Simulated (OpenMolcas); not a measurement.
# NO2F (nitryl fluoride): CCSD(T)/ANO-XS-VDZP (DKH2)

Aim: the vertical electron affinity of NO2F (nitryl fluoride) at CCSD(T)/ANO-XS-VDZP (DKH2), from 2 runs. 

Program for the calculation: OpenMolcas 26.06.

2 further runs of the same task are left out: 1 for a known fault of the program, 1 that didn't finish.

## 1. Starting point

NO2F has 4 atoms, charge 0, and is taken as a singlet. SMILES: `O=[N+]([O-])F`. The shape is that of a PBE0-D4/def2-TZVP optimisation.

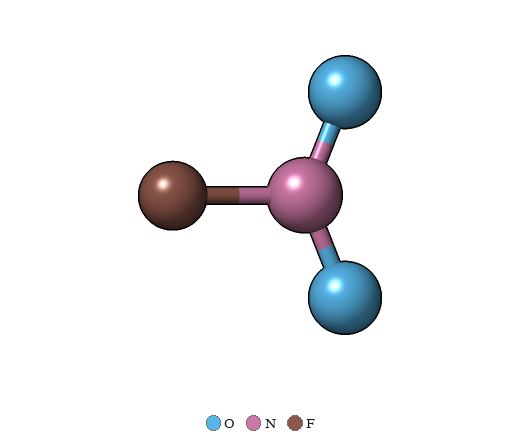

Viewed from a chosen angle; oxygen blue, nitrogen pink, fluorine brown.

## 2. A single-point energy at CCSD(T)/ANO-XS-VDZP (DKH2)

struct.xyz reads:

```xyz
4

O      0.188290     0.469930     1.120250
N      0.079720    -0.071800     0.089140
O      0.476580    -1.068680    -0.376880
F     -0.744590     0.670550    -0.832510
```

job.input reads:

```
&GATEWAY
  Coord = struct.xyz
  Basis = ANO-XS-VDZP
  Group = NoSym

&SEWARD
  Relativistic = R02E00

&SCF
  PrOrbitals = 0

&RASSCF
  FileOrb = $Project.ScfOrb
  Spin = 1
  Nactel = 0 0 0
  Inactive = 16
  Ras2 = 0
  OutOrbitals = Canonical
  OrbListing = Nothing

&MOTRA
  JobIph
  Frozen = 4

&CCSDT
  CCT
  Triples = 2
  Iterations = 50
  Extrapolation = 5 4
```

Started as:

```console
export MOLCAS_MEM=1860
pymolcas job.input > job.log
```

Standard output:

```text
--- Start Module: gateway ---
[...]
--- Stop Module: gateway /rc=_RC_ALL_IS_WELL_ ---
[...]
      Basis functions           56
[...]
       Convergence after  12 Iterations
[...]
::    Total SCF energy                               -303.6329504966
[...]
      Total spin, S                                     0.0000000000
[...]
      Number of active orbitals                  0
[...]
      Spin quantum number                      0.0
[...]
      Active orbitals                            0
[...]
      Number of CSFs                             1
[...]
      Number of root(s) required                 1
[...]
      Convergence after  4 iterations
[...]
      Natural orbitals and occupation numbers for root  1
      ************************************************************************************************************************
      *                                                    Final results                                                     *
      ************************************************************************************************************************
[...]
::    RASSCF root number  1 Total energy:   -303.63295050
[...]
      Total electronic charge=   32.000000
      Total            charge=   -0.000000
[...]
      Dipole Moment (debye):
      Origin of the operator (angstrom)=   -0.0369    0.0332   -0.0412
                   X=  7.1688E-02               Y= -6.4596E-02               Z=  8.0172E-02           Total=  1.2546E-01
      Quadrupole Moment (debye*angstrom):
[...]
--- Start Module: motra ---
[...]
      *** WARNING: Default frozen orbitals is overwritten by user input.
      *** Default values:   4
[...]
--- Stop Module: motra /rc=_RC_ALL_IS_WELL_ ---
--- Start Module: ccsdt ---
[...]
      Convergence after                    15  Iterations
      Total energy (diff) :    -304.36197060      -0.00000005
[...]
 METHOD                       : CCSD+T(CCSD)+<T3(1)WT1> = CCSD(T)
[...]
       CCSD     =      -304.3619706032043
[...]
--- Stop Module: ccsdt /rc=_RC_ALL_IS_WELL_ ---
[...]
```

Wall time 14 s (1 thread of Arm Neoverse V1, shared host); peak memory 0.39 GiB.

## 3. The doublet anion

struct.xyz is that of step 2.

job.input reads:

```
&GATEWAY
  Coord = struct.xyz
  Basis = ANO-XS-VDZP
  Group = NoSym

&SEWARD
  Relativistic = R02E00

&SCF
  UHF
  Charge = -1
  Spin = 2
  PrOrbitals = 0

&RASSCF
  FileOrb = $Project.UnaOrb
  Spin = 2
  Nactel = 1 0 0
  Inactive = 16
  Ras2 = 1
  OutOrbitals = Canonical
  OrbListing = Nothing

&MOTRA
  JobIph
  Frozen = 4

&CCSDT
  CCT
  Triples = 3
  Iterations = 50
  Extrapolation = 5 4
```

Started as:

```console
export MOLCAS_MEM=1860
pymolcas job.input > job.log
```

Standard output:

```text
--- Start Module: gateway ---
[...]
--- Stop Module: gateway /rc=_RC_ALL_IS_WELL_ ---
[...]
      Basis functions           56
[...]
       Convergence after  17 Iterations
[...]
::    Total SCF energy                               -303.6170607086
[...]
      Total spin, S                                     0.5085323273
[...]
      Number of active orbitals                  1
[...]
      Spin quantum number                      0.5
[...]
      Active orbitals                            1
[...]
      Number of CSFs                             1
[...]
      Number of root(s) required                 1
[...]
      Convergence after  7 iterations
[...]
      printout of CI-coefficients larger than  0.05 for root  1
      energy=    -303.609209
      conf/sym  1     Coeff  Weight
             1  u   1.00000 1.00000
      Natural orbitals and occupation numbers for root  1
      sym 1:   1.000000
      ************************************************************************************************************************
      *                                                    Final results                                                     *
[...]
::    RASSCF root number  1 Total energy:   -303.60920934
[...]
      Total electronic charge=   33.000000
      Total            charge=   -1.000000
[...]
      Dipole Moment (debye):
      Origin of the operator (angstrom)=   -0.0369    0.0332   -0.0412
                   X= -6.1297E-01               Y=  5.5201E-01               Z= -6.8536E-01           Total=  1.0725E+00
      Center of Charge (angstrom)
[...]
--- Start Module: motra ---
[...]
      *** WARNING: Default frozen orbitals is overwritten by user input.
      *** Default values:   4
[...]
--- Stop Module: motra /rc=_RC_ALL_IS_WELL_ ---
--- Start Module: ccsdt ---
[...]
      Convergence after                    13  Iterations
      Total energy (diff) :    -304.31023066      -0.00000003
[...]
 METHOD                       : CCSD+T(CCSD)+<T3(1)WT1>+<T3(1)UT2> = CCSD(T)
[...]
       CCSD     =      -304.3102306627449
[...]
--- Stop Module: ccsdt /rc=_RC_ALL_IS_WELL_ ---
[...]
```

It took 15 s on 1 thread of Arm Neoverse V1, shared host; peak memory 0.39 GiB.

## 4. Summary of results

At CCSD(T)/ANO-XS-VDZP (DKH2), 4 core orbitals frozen:

| quantity | value |
| --- | --- |
| singlet NO2F: total energy | -304.39014 Eh |
| singlet NO2F: dipole moment (mean-field density) | 0.13 D |
| singlet NO2F: HOMO energy (Hartree–Fock orbitals) | -14.51 eV |
| singlet NO2F: LUMO energy (Hartree–Fock orbitals) | 2.07 eV |
| singlet NO2F: HOMO–LUMO gap (Hartree–Fock orbitals) | 16.58 eV |
| singlet NO2F: correlation energy (4 core orbitals frozen) | -757.2 mEh |
| singlet NO2F: (T) correction | -28.17 mEh |
| doublet anion: total energy | -304.32920 Eh |
| doublet anion: (T) correction | -18.97 mEh |
| vertical electron affinity (to the doublet anion) | -1.658 eV |

**Reading.** The anion lies 1.66 eV (38 kcal/mol) above the neutral: the electron isn't bound at this level, and such a value depends on the basis. Without diffuse functions anions come out too high. The triples (singlet NO2F) make up 3.7 % of the correlation energy.
